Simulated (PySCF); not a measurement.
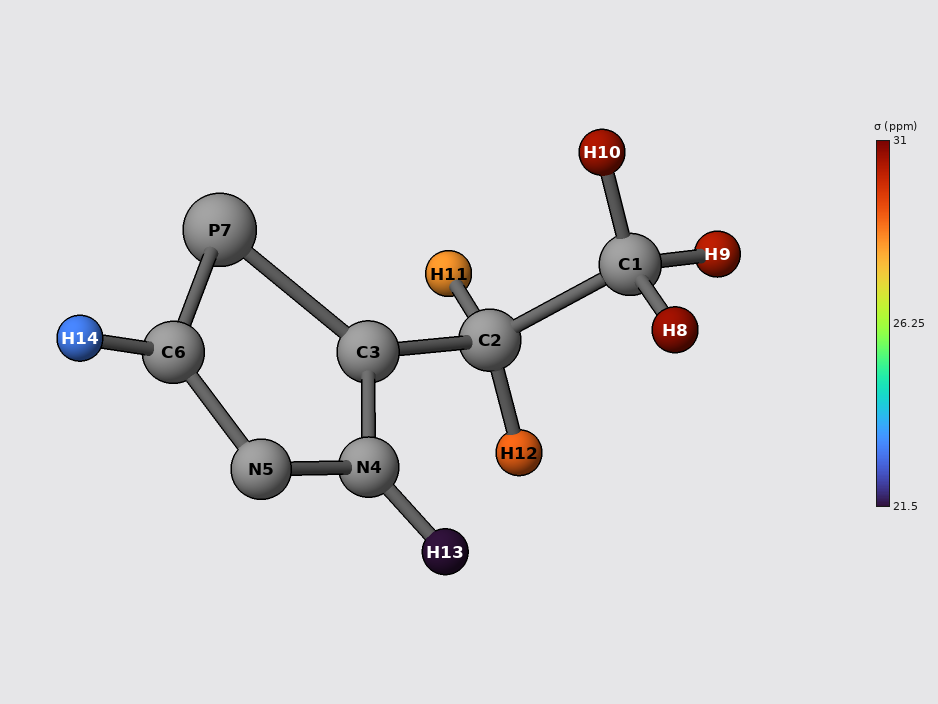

Atoms are coloured by their isotropic NMR shieldings (H only, the others grey). The computed structure is the end point of a GFN2-xTB optimisation. No frequency run is at hand to confirm it as a minimum. Method: GIAO PBE0/pcSseg-1 NMR shielding, non-relativistic, gas phase (PySCF 2.14.0).

Give the isotropic NMR shieldings of the H atoms atom by atom.

```tsv
atom	σ (ppm)
H8	30.53
H9	30.21
H10	30.37
H11	28.30
H12	28.93
H13	21.53
H14	23.03
```

The geometry is semi-empirical. Around P such bond lengths and angles can be off by a tenth of an ångström or more and by several degrees, and values that hang on the shape move with them.

Run time: the PBE0/pcSseg-1 NMR shielding run behind this (14 atoms in its input) took 67 s on one thread (processor not recorded).
